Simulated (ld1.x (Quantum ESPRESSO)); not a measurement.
Input of ld1.x (Quantum ESPRESSO) 7.5:

```
 &input
   title='Pa', zed=91., rel=0, dft='BP', iswitch=3,
   config='[Rn] 5f1.5 6d1.5 7s2 7p0',
   nld=4, rlderiv=3.25, eminld=-5.0, emaxld=5.0, deld=0.02
 /
 &inputp
   pseudotype=2, tm=.true., lloc=-2, rcloc=2.40,
   nlcc=.false.,
   file_pseudopw='Pa.UPF', file_wfcaegen='ae.wfc', file_wfcncgen='nc.wfc', file_beta='beta', file_chi='chi'
 /
4
6S  1  0   2.00   0.00  2.80  2.80  0.0
6P  2  1   6.00   0.00  1.85  1.85  0.0
6D  3  2   1.50   0.00  3.00  3.00  0.0
5F  4  3   1.50   0.00  1.80  1.80  0.0
 &test
   configts(1)='5f1.5 6s2 6p6 6d1.5 7s2 7p0'
 /
```

Run as:
```bash
ld1.x < Pa.in > Pa.out
```

Functional and relativity: BP86, non-relativistic.

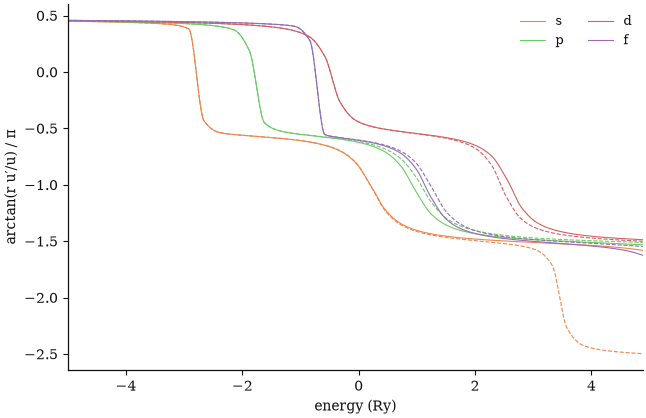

Unwrapped phase arctan(r u′/u) in units of π against energy, all-electron (solid) and pseudo (dashed); the pseudo phase is matched to the all-electron one at the reference energy. Here u = r R(r). A near-vertical step is a level narrower than the spacing of the points behind the curves.

Is there a sign of a ghost state?

Answer. Going away from the reference energies, the phases part by more than π/2 in: s at about 3.5 Ry (above its reference energy, pseudo phase lower). Such a step is either a state that only one of the two atoms has or an ordinary level shifted in energy. The separate test gives: ghost state below the valence levels: p at -1467.4 eV. The bound ghosts lie below the range of the plot.

Over which energies does the pseudo-atom scatter like the all-electron atom (phases within 0.05 rad)?

Answer. s: up to about 2.2 Ry; p: up to about 0.3 Ry; d: up to about 1.9 Ry; f: up to about 0.7 Ry.

Timing: the calculation behind this took 3.8 s on one thread (processor not recorded).
